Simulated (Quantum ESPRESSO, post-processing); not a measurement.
# Thickness dependence of 2H-WTe2, part 8 of 8

What does each added layer of 2H-WTe2 bring in screening, and what does it do to the gap?

Quantum ESPRESSO 7.5; plane-wave DFT, PBE, GBRV ultrasoft pseudopotentials.

So far. Step 13 (Relaxing cell and ions, 2 layers):  The last row is no step: it is a fresh SCF in the final cell with a new plane-wave basis, +2 meV from the row before. Step 17 (Potential by pp.x, 2 layers): The slope in the vacuum is 0.100 eV/Å for an applied 0.10 V/Å, as it should be.

## 18. Band structure, 2 layers: no field

The input, n2.f0.bands.in:

```
&control
  prefix = 'n2.f0.bands'
  outdir = './out'
  pseudo_dir = './pseudo'
  calculation = 'bands'
  tefield = .true.
  dipfield = .true.
/
&system
  ibrav = 0
  nat = 6
  ntyp = 2
  ecutwfc = 40
  ecutrho = 200
  occupations = 'smearing'
  smearing = 'fd'
  degauss = 0.004
  edir = 3
  emaxpos = 0.97
  eopreg = 0.04
  eamp = 0.0
  nbnd = 30
/
&electrons
  conv_thr = 1e-07
  mixing_beta = 0.4
  electron_maxstep = 120
  mixing_mode = 'local-TF'
/
ATOMIC_SPECIES
  Te  127.6000  te_pbe_v1.uspp.F.UPF
  W   183.8400  w_pbe_v1.2.uspp.F.UPF
CELL_PARAMETERS angstrom
  3.52056599500000 0.00000000000000 0.00000000000000
  -1.76028299700000 3.04889958700000 0.00000000000000
  0.00000000000000 0.00000000000000 28.26726368800000
ATOMIC_POSITIONS crystal
  Te  0.333333333300 0.666666666700 0.313151974100
  W   0.000000000000 0.000000000000 0.377809298000
  Te  0.333333333300 0.666666666700 0.442534622600
  Te  0.000000000000 0.000000000000 0.557465377400
  W   0.333333333300 0.666666666700 0.622190702000
  Te  0.000000000000 0.000000000000 0.686848025900
K_POINTS crystal_b
4
  0.0000000000 0.0000000000 0.0000000000 12
  0.5000000000 0.0000000000 0.0000000000 12
  0.3333333333 0.3333333333 0.0000000000 12
  0.0000000000 0.0000000000 0.0000000000 1
```

Command:

```bash
cp -r out/n2.f0.save out/n2.f0.bands.save
cp out/n2.f0.xml out/n2.f0.bands.xml
OMP_NUM_THREADS=1 mpirun -n 8 pw.x -nk 8 -in n2.f0.bands.in > n2.f0.bands.out
```

The log of the run:

```text
[banner, memory and clock lines left out]
Program PWSCF v.7.5 starts

          URL

     Presently no symmetry can be used with electric field

     Atomic positions and unit cell read from directory:
     ./out/n2.f0.bands.save/

     G-vector sticks info

     bravais-lattice index     =            0
     lattice parameter (alat)  =       6.6529  a.u.
     unit-cell volume          =    2047.5569 (a.u.)^3
     number of atoms/cell      =            6
     number of atomic types    =            2
     number of electrons       =        52.00
     number of Kohn-Sham states=           30
     kinetic-energy cutoff     =      40.0000  Ry
     charge density cutoff     =     200.0000  Ry
     Exchange-correlation= SLA  PW   PBE  PBE
                           (   1   4   3   4   0   0   0)

     celldm(1)=   6.652906  celldm(2)=   0.000000  celldm(3)=   0.000000
     celldm(4)=   0.000000  celldm(5)=   0.000000  celldm(6)=   0.000000

     crystal axes: (cart. coord. in units of alat)
               a(1) = (   1.000000   0.000000   0.000000 )
               a(2) = (  -0.500000   0.866025   0.000000 )
               a(3) = (   0.000000   0.000000   8.029182 )

     reciprocal axes: (cart. coord. in units 2 pi/alat)
               b(1) = (  1.000000  0.577350 -0.000000 )
               b(2) = (  0.000000  1.154701  0.000000 )
               b(3) = (  0.000000 -0.000000  0.124546 )

     PseudoPot. # 1 for Te read from file:
     ./pseudo/te_pbe_v1.uspp.F.UPF
     Pseudo is Ultrasoft + core correction, Zval =  6.0
     Generated by new atomic code, or converted to UPF format
     Using radial grid of  891 points,  5 beta functions with:
                l(1) =   0
                l(2) =   0
                l(3) =   1
                l(4) =   1
                l(5) =   2
     Q(r) pseudized with  6 coefficients,  rinner =    1.800   1.800   1.800
                                                       1.800   1.800

     PseudoPot. # 2 for W  read from file:
     ./pseudo/w_pbe_v1.2.uspp.F.UPF
     Pseudo is Ultrasoft + core correction, Zval = 14.0
     Generated by new atomic code, or converted to UPF format
     Using radial grid of  923 points,  8 beta functions with:
                l(1) =   0
                l(2) =   0
                l(3) =   0
                l(4) =   1
                l(5) =   1
                l(6) =   2
                l(7) =   2
                l(8) =   3
     Q(r) pseudized with  6 coefficients,  rinner =    1.350   1.350   1.350
                                                       1.350   1.350   1.350
                                                       1.350

     atomic species   valence    mass     pseudopotential
     Te                6.00   127.60000     Te( 1.00)
     W                14.00   183.84000     W ( 1.00)

     No symmetry found

   Cartesian axes

     site n.     atom                  positions (alat units)
         1        Te     tau(   1) = (   0.0000000   0.5773503   2.5143541  )
         2        W      tau(   2) = (   0.0000000   0.0000000   3.0334995  )
         3        Te     tau(   3) = (   0.0000000   0.5773503   3.5531908  )
         4        Te     tau(   4) = (   0.0000000   0.0000000   4.4759907  )
         5        W      tau(   5) = (   0.0000000   0.5773503   4.9956821  )
         6        Te     tau(   6) = (   0.0000000   0.0000000   5.5148275  )

     number of k points=    37  Fermi-Dirac smearing, width (Ry)=  0.0040
                       cart. coord. in units 2pi/alat
        k(    1) = (   0.0000000   0.0000000   0.0000000), wk =   0.0540541
        k(    2) = (   0.0416667   0.0240563   0.0000000), wk =   0.0540541
        k(    3) = (   0.0833333   0.0481125   0.0000000), wk =   0.0540541
        k(    4) = (   0.1250000   0.0721688   0.0000000), wk =   0.0540541
        k(    5) = (   0.1666667   0.0962250   0.0000000), wk =   0.0540541
        k(    6) = (   0.2083333   0.1202813   0.0000000), wk =   0.0540541
        k(    7) = (   0.2500000   0.1443376   0.0000000), wk =   0.0540541
        k(    8) = (   0.2916667   0.1683938   0.0000000), wk =   0.0540541
        k(    9) = (   0.3333333   0.1924501   0.0000000), wk =   0.0540541
        k(   10) = (   0.3750000   0.2165064   0.0000000), wk =   0.0540541
        k(   11) = (   0.4166667   0.2405626   0.0000000), wk =   0.0540541
        k(   12) = (   0.4583333   0.2646189   0.0000000), wk =   0.0540541
        k(   13) = (   0.5000000   0.2886751   0.0000000), wk =   0.0540541
        k(   14) = (   0.4861111   0.3127314   0.0000000), wk =   0.0540541
        k(   15) = (   0.4722222   0.3367877   0.0000000), wk =   0.0540541
        k(   16) = (   0.4583333   0.3608439   0.0000000), wk =   0.0540541
        k(   17) = (   0.4444444   0.3849002   0.0000000), wk =   0.0540541
        k(   18) = (   0.4305556   0.4089564   0.0000000), wk =   0.0540541
        k(   19) = (   0.4166667   0.4330127   0.0000000), wk =   0.0540541
        k(   20) = (   0.4027778   0.4570690   0.0000000), wk =   0.0540541
        k(   21) = (   0.3888889   0.4811252   0.0000000), wk =   0.0540541
        k(   22) = (   0.3750000   0.5051815   0.0000000), wk =   0.0540541
        k(   23) = (   0.3611111   0.5292377   0.0000000), wk =   0.0540541
        k(   24) = (   0.3472222   0.5532940   0.0000000), wk =   0.0540541
        k(   25) = (   0.3333333   0.5773503   0.0000000), wk =   0.0540541
        k(   26) = (   0.3055556   0.5292377   0.0000000), wk =   0.0540541
        k(   27) = (   0.2777778   0.4811252   0.0000000), wk =   0.0540541
        k(   28) = (   0.2500000   0.4330127   0.0000000), wk =   0.0540541
        k(   29) = (   0.2222222   0.3849002   0.0000000), wk =   0.0540541
        k(   30) = (   0.1944444   0.3367877   0.0000000), wk =   0.0540541
        k(   31) = (   0.1666667   0.2886751   0.0000000), wk =   0.0540541
        k(   32) = (   0.1388889   0.2405626   0.0000000), wk =   0.0540541
        k(   33) = (   0.1111111   0.1924501   0.0000000), wk =   0.0540541
        k(   34) = (   0.0833333   0.1443376   0.0000000), wk =   0.0540541
        k(   35) = (   0.0555556   0.0962250   0.0000000), wk =   0.0540541
        k(   36) = (   0.0277778   0.0481125   0.0000000), wk =   0.0540541
        k(   37) = (   0.0000000   0.0000000   0.0000000), wk =   0.0540541

     Dense  grid:    97471 G-vectors     FFT dimensions: (  30,  30, 243)

     Smooth grid:    70157 G-vectors     FFT dimensions: (  27,  27, 216)

     The potential is recalculated from file :
     ./out/n2.f0.bands.save/charge-density

     negative rho (up, down):  1.341E-01 0.000E+00

     Adding external electric field

     Computed dipole along edir(3) :
[...]
2.2477   2.4329   4.6452   4.6628   4.7798   5.0027

          k = 0.4722 0.3368 0.0000 (  8740 PWs)   bands (ev):

   -71.1799 -71.1795 -35.4407 -35.4403 -35.3813 -35.3808 -35.3625 -35.3621
    -8.1863  -8.0874  -7.8478  -7.7729  -3.3046  -3.1260  -2.1913  -2.1079
    -1.0611  -0.6394   0.2694   0.2993   0.7929   0.9349   1.4786   1.5762
     2.2713   2.4618   4.6427   4.6590   4.7993   5.0215

          k = 0.4583 0.3608 0.0000 (  8740 PWs)   bands (ev):

   -71.1799 -71.1794 -35.4395 -35.4391 -35.3812 -35.3807 -35.3649 -35.3645
    -8.1620  -8.0656  -7.8303  -7.7576  -3.2559  -3.0804  -2.1696  -2.0996
    -1.0437  -0.6316   0.1918   0.1924   0.7948   0.9601   1.2116   1.3275
     2.2963   2.4940   4.6126   4.6673   4.8278   5.0465

          k = 0.4444 0.3849 0.0000 (  8742 PWs)   bands (ev):

   -71.1798 -71.1794 -35.4377 -35.4373 -35.3809 -35.3805 -35.3683 -35.3679
    -8.1292  -8.0362  -7.8068  -7.7371  -3.1884  -3.0176  -2.1408  -2.0897
    -1.0224  -0.6249   0.0667   0.0930   0.7883   0.9086   0.9698   1.0401
     2.3231   2.5269   4.5732   4.6494   4.8747   5.0748

          k = 0.4306 0.4090 0.0000 (  8726 PWs)   bands (ev):

   -71.1798 -71.1793 -35.4355 -35.4351 -35.3806 -35.3801 -35.3723 -35.3719
    -8.0889  -8.0007  -7.7782  -7.7126  -3.1031  -2.9389  -2.1066  -2.0799
    -1.0006  -0.6242  -0.0657  -0.0239   0.5618   0.7053   0.8110   0.9930
     2.3553   2.5623   4.5232   4.5985   4.9314   5.1069

          k = 0.4167 0.4330 0.0000 (  8734 PWs)   bands (ev):

   -71.1797 -71.1793 -35.4330 -35.4326 -35.3802 -35.3798 -35.3770 -35.3766
    -8.0429  -7.9608  -7.7459  -7.6855  -3.0010  -2.8459  -2.0721  -2.0697
    -0.9830  -0.6372  -0.1981  -0.1635   0.2606   0.3849   0.8101   0.9899
     2.3961   2.6030   4.4598   4.5203   4.9152   5.1448

          k = 0.4028 0.4571 0.0000 (  8744 PWs)   bands (ev):

   -71.1796 -71.1792 -35.4301 -35.4297 -35.3822 -35.3818 -35.3800 -35.3795
    -7.9931  -7.9189  -7.7114  -7.6575  -2.8841  -2.7414  -2.0686  -2.0336
    -0.9763  -0.6782  -0.3468  -0.3318   0.0352   0.0928   0.8107   0.9771
     2.4477   2.6512   4.3824   4.4223   4.7732   5.1881

          k = 0.3889 0.4811 0.0000 (  8744 PWs)   bands (ev):

   -71.1796 -71.1792 -35.4268 -35.4264 -35.3876 -35.3871 -35.3797 -35.3792
    -7.9420  -7.8776  -7.6767  -7.6306  -2.7552  -2.6297  -2.0710  -2.0021
    -0.9887  -0.7887  -0.5364  -0.4854  -0.1225  -0.0901   0.8113   0.9554
     2.5097   2.7075   4.2929   4.3132   4.6288   5.2117

          k = 0.3750 0.5052 0.0000 (  8736 PWs)   bands (ev):

   -71.1795 -71.1791 -35.4233 -35.4228 -35.3928 -35.3924 -35.3794 -35.3790
    -7.8928  -7.8404  -7.6439  -7.6071  -2.6196  -2.5176  -2.0803  -1.9795
    -1.0331  -0.9995  -0.6549  -0.6439  -0.2307  -0.1559   0.8125   0.9272
     2.5785   2.7699   4.1975   4.2033   4.5145   5.1566

          k = 0.3611 0.5292 0.0000 (  8732 PWs)   bands (ev):

   -71.1795 -71.1791 -35.4198 -35.4194 -35.3979 -35.3974 -35.3790 -35.3786
    -7.8491  -7.8114  -7.6155  -7.5895  -2.4873  -2.4173  -2.0954  -1.9679
    -1.2226  -1.1239  -0.7685  -0.7063  -0.2664  -0.1945   0.8161   0.8958
     2.6455   2.8321   4.1057   4.1070   4.4345   5.0961

          k = 0.3472 0.5533 0.0000 (  8733 PWs)   bands (ev):

   -71.1795 -71.1790 -35.4168 -35.4164 -35.4019 -35.4015 -35.3789 -35.3784
    -7.8151  -7.7950  -7.5939  -7.5801  -2.3788  -2.3481  -2.1132  -1.9658
    -1.3883  -1.2247  -0.8021  -0.7519  -0.2655  -0.2219   0.8245   0.8652
     2.6970   2.8820   4.0361   4.0377   4.3882   5.0604

          k = 0.3333 0.5774 0.0000 (  8733 PWs)   bands (ev):

   -71.1795 -71.1790 -35.4153 -35.4149 -35.4038 -35.4033 -35.3788 -35.3784
    -7.7958  -7.7954  -7.5816  -7.5811  -2.3297  -2.3293  -2.1231  -1.9670
    -1.4501  -1.2667  -0.7871  -0.7869  -0.2464  -0.2462   0.8401   0.8406
     2.7170   2.9024   4.0102   4.0106   4.3736   5.0494

          k = 0.3056 0.5292 0.0000 (  8725 PWs)   bands (ev):

   -71.1795 -71.1791 -35.4189 -35.4185 -35.3984 -35.3979 -35.3791 -35.3786
    -7.8637  -7.8182  -7.6238  -7.5910  -2.4099  -2.4085  -2.0801  -1.9444
    -1.2492  -1.1248  -0.8429  -0.6845  -0.3003  -0.1873   0.8272   0.9034
     2.6408   2.8167   4.0993   4.1261   4.4230   5.0810

          k = 0.2778 0.4811 0.0000 (  8739 PWs)   bands (ev):

   -71.1797 -71.1792 -35.4224 -35.4219 -35.3896 -35.3892 -35.3801 -35.3796
    -8.0326  -7.9425  -7.7279  -7.6551  -2.4591  -2.4583  -1.9502  -1.8392
    -0.9298  -0.8776  -0.8294  -0.5148  -0.3552  -0.1202   0.8909   1.0137
     2.4894   2.6353   4.2250   4.3869   4.5452   5.0495

          k = 0.2500 0.4330 0.0000 (  8741 PWs)   bands (ev):

   -71.1799 -71.1795 -35.4220 -35.4216 -35.3815 -35.3810 -35.3805 -35.3801
    -8.2928  -8.1661  -7.8919  -7.7759  -2.3620  -2.3600  -1.7188  -1.6221
    -1.0496  -0.7735  -0.4912  -0.2624  -0.2508  -0.0108   1.0443   1.1623
     2.3692   2.4776   4.1524   4.5991   4.6889   4.8984

          k = 0.2222 0.3849 0.0000 (  8741 PWs)   bands (ev):

   -71.1803 -71.1799 -35.4174 -35.4170 -35.3836 -35.3832 -35.3717 -35.3712
    -8.6152  -8.4623  -8.1005  -7.9435  -2.1377  -2.1078  -1.4650  -1.3066
    -1.1684  -0.8372  -0.4317  -0.0613   0.1926   0.2853   1.2662   1.3275
     2.3090   2.3894   3.9500   4.4543   4.7773   4.8507

          k = 0.1944 0.3368 0.0000 (  8743 PWs)   bands (ev):

   -71.1808 -71.1803 -35.4087 -35.4082 -35.3863 -35.3859 -35.3634 -35.3630
    -8.9652  -8.7954  -8.3323  -8.1395  -1.9548  -1.7372  -1.4541  -1.1507
    -0.9012  -0.7675  -0.3204   0.0894   0.6652   0.6805   1.4830   1.5133
     2.2628   2.3332   3.8369   4.2893   4.7416   4.8492

          k = 0.1667 0.2887 0.0000 (  8735 PWs)   bands (ev):

   -71.1813 -71.1809 -35.3965 -35.3961 -35.3894 -35.3889 -35.3561 -35.3557
    -9.3125  -9.1326  -8.5668  -8.3442  -2.1393  -1.4669  -1.2006  -1.1430
    -0.5835  -0.3249  -0.0380   0.2949   1.0574   1.0698   1.6087   1.7412
     2.1738   2.2523   3.9200   4.3325   4.7104   4.8434

          k = 0.1389 0.2406 0.0000 (  8731 PWs)   bands (ev):

   -71.1818 -71.1814 -35.3925 -35.3920 -35.3826 -35.3822 -35.3497 -35.3493
    -9.6346  -9.4490  -8.7873  -8.5409  -2.4457  -1.7256  -0.7280  -0.6718
    -0.3862   0.1230   0.4306   0.6034   1.3274   1.3278   1.6983   1.9068
     2.0794   2.2101   4.1736   4.5400   4.7890   4.8796

          k = 0.1111 0.1925 0.0000 (  8767 PWs)   bands (ev):

   -71.1824 -71.1820 -35.3957 -35.3952 -35.3685 -35.3680 -35.3445 -35.3440
    -9.9153  -9.7268  -8.9813  -8.7163  -2.7417  -2.0077  -0.2469  -0.2124
    -0.1672   0.4809   0.9398   1.0218   1.3682   1.3804   1.7591   1.9780
     2.0706   2.3588   4.5259   4.7963   4.9328   5.1001

          k = 0.0833 0.1443 0.0000 (  8777 PWs)   bands (ev):

   -71.1829 -71.1824 -35.3984 -35.3980 -35.3552 -35.3548 -35.3404 -35.3399
   -10.1434  -9.9537  -9.1399  -8.8610  -2.9927  -2.2521  -0.1227   0.2718
     0.2993   0.7820   1.2641   1.2795   1.3927   1.4390   1.8145   2.0042
     2.1012   2.5918   4.9650   5.1071   5.1528   5.3274

          k = 0.0556 0.0962 0.0000 (  8789 PWs)   bands (ev):

   -71.1833 -71.1828 -35.4006 -35.4001 -35.3445 -35.3440 -35.3374 -35.3370
   -10.3112 -10.1211  -9.2570  -8.9685  -3.1817  -2.4383  -0.0319   0.6753
     0.6929   1.0489   1.1529   1.1642   1.7120   1.7472   1.8776   1.9956
     2.1044   2.7687   5.4602   5.4638   5.4835   5.5432

          k = 0.0278 0.0481 0.0000 (  8797 PWs)   bands (ev):

   -71.1835 -71.1831 -35.4019 -35.4014 -35.3375 -35.3371 -35.3357 -35.3353
   -10.4138 -10.2237  -9.3287  -9.0346  -3.2988  -2.5544   0.0235   0.9477
     0.9593   1.0730   1.0829   1.2536   1.8932   1.9232   1.9426   1.9674
     2.0821   2.8513   5.7276   5.7881   5.8668   5.9093

          k = 0.0000 0.0000 0.0000 (  8819 PWs)   bands (ev):

   -71.1836 -71.1832 -35.4024 -35.4020 -35.3352 -35.3352 -35.3348 -35.3348
   -10.4483 -10.2582  -9.3528  -9.0569  -3.3384  -2.5937   0.0419   1.0448
     1.0448   1.0542   1.0542   1.3355   1.9495   1.9495   1.9787   1.9787
     2.0614   2.8705   5.8530   5.8530   5.9439   5.9439

     XML data file, pseudopotentials, collected wavefunctions

                                        0.00s GPU  (     407 calls)
[key lines of the parts left out:]
Dipole field         -0.0000 Ry au,
```

Run time: 39 s. Hardware: 8 MPI ranks of Arm Neoverse V1, shared host; peak memory 0.92 GiB; 5.2 min of CPU time.

Read from the output:

* dipole along the normal: -6.25e-5 e·Å
* valence top, on the run's zero: 2.902 eV
* conduction bottom, on the run's zero: 3.837 eV
* gap by band count: 0.9345 eV

Band numbers count within the set of bands kept for display. The electronic bands at the labelled points (eV, zero at the highest filled level of the SCF mesh; v1 is the highest filled band, c1 the lowest empty one):

```
point     v4     v3     v2     v1    c1    c2    c3    c4
    Γ  -0.92  -0.92  -0.84  -0.03  2.95  2.95  3.04  3.04
    M  -1.16  -1.09  -0.67  -0.48  1.74  1.77  1.87  2.09
    K  -2.06  -2.06  -0.19   0.00  1.11  1.11  1.47  2.15
    Γ  -0.92  -0.92  -0.84  -0.03  2.95  2.95  3.04  3.04
```

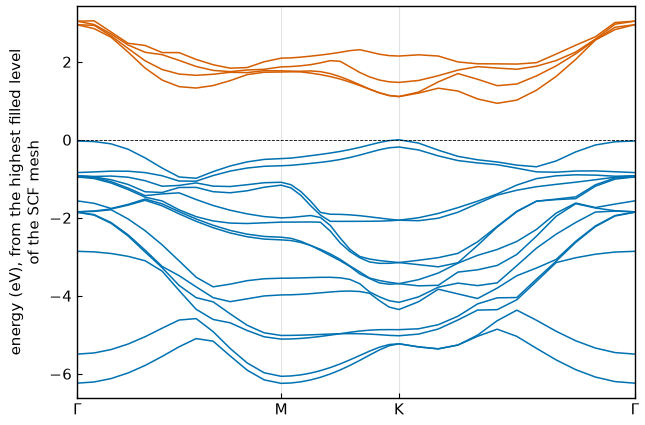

Electronic bands along the path; lines of filled and empty bands in two colours.

Along this path the valence top lies at K and the conduction bottom between K and Γ. The valence levels at K and Γ lie only 0.03 eV apart, so strain, functional or spin-orbit coupling can change their order; in real monolayers of this family spin-orbit coupling lifts K.

## 19. Polarisability from the dipole between 0 and 0.1 V/A, 2 layers

This step gave:

```
polarisability a cell      : 10.82 Å³
sheet polarisability 4πα/A : 12.67 Å
```

The change of the potential energy, second field less first by z:

| z (Å) | change of the potential energy, second field less first (eV) |
| --- | --- |
| 0.0 | -0.387 |
| 2.5 | -0.527 |
| 5.0 | -0.277 |
| 7.5 | -0.0600 |
| 10.0 | -0.0316 |
| 12.5 | -0.0240 |
| 15.0 | 0.0206 |
| 17.5 | 0.0310 |
| 20.0 | 0.0429 |
| 22.5 | 0.208 |
| 25.0 | 0.456 |
| 27.5 | 0.595 |

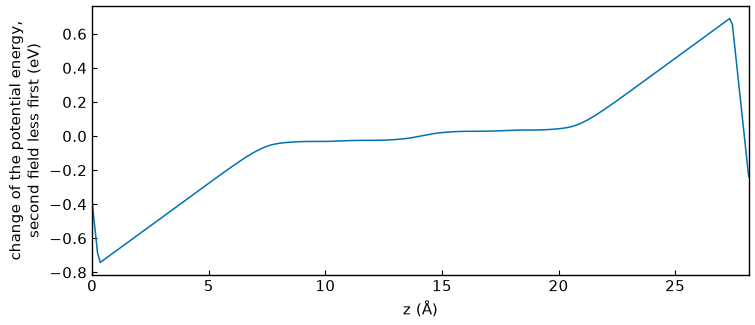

Change of the potential energy, second field less first against z.

## 20. The series side by side

All levels:

```csv
level,sheet polarisability (Å),gap without a field (eV),vacuum over the valence top of the mesh (eV),CPU time (s)
1 layer,6.328,1.166,4.603,499.3
2 layers,12.67,0.9345,4.542,2381
```

## 21. A check by hand

From 1 to 2 layers, over the growth of the distance between the outermost mean planes: (12.672 − 6.328) Å / 6.907 Å = 0.919 = 1 − 1/ε, so ε = 12.3.

## 22. Results

```yaml
4pi_alpha_a_of_1_layer: 6.33 Å
gap_along_the_path_1_layer: 1.17 eV
kohn_sham_ionisation_potential_1_layer: 4.60 eV
4pi_alpha_a_of_2_layers: 12.67 Å
gap_along_the_path_2_layers: 0.93 eV
kohn_sham_ionisation_potential_2_layers: 4.54 eV
```

The sheet polarisability 4πα/A grows as 6.33 and 12.67 Å for 1 and 2 layers (PBE, GBRV ultrasoft). The last layer adds 6.91 Å between the outermost mean planes and 6.34 Å of 4πα/A; 1 − 1/ε = 0.919 gives ε = 12.3 along the normal for the stacked crystal at this spacing. The gap runs 1.17 and 0.93 eV. Relaxed under PBE-D3(BJ), the lattice constant goes from 3.523 to 3.521 Å. For one layer the induced dipoles at +0.1 and −0.1 V/Å differ in size by 0.4 %. With spin-orbit coupling (other, fully relativistic files) the single layer's gap along the path is 0.85 eV against 1.17 eV. The nearest atoms of neighbouring layers lie 3.83 Å apart. With 1 − 1/ε so near one, ε is touchy: 0.1 Å more spacing would give ε = 10.6. On the path the edges lie as follows: K to K for 1 and K to between K and Γ for 2 (valence top to conduction bottom, by number of layers). One stacking was chosen. The ions are clamped in the field. Semilocal gaps are too small and shrink less with thickness than quasiparticle gaps, which also feel the screening by neighbours.

[Logs are printed without paths, hosts, clocks, repeated set-up lines and the standing remarks that a program may print on its own settings, such as how far it seeks lower states.]

[Hosts, paths, dates, database ids (printed as entryN), source tags and the programs' standing remarks are cut or masked in the printed files.]

[Maps of the electrostatic potential energy from the unnamed code leave out the sawtooth potential of an applied field or a dipole correction, so their vacuum need not be flat; planar profiles and work functions include it.]
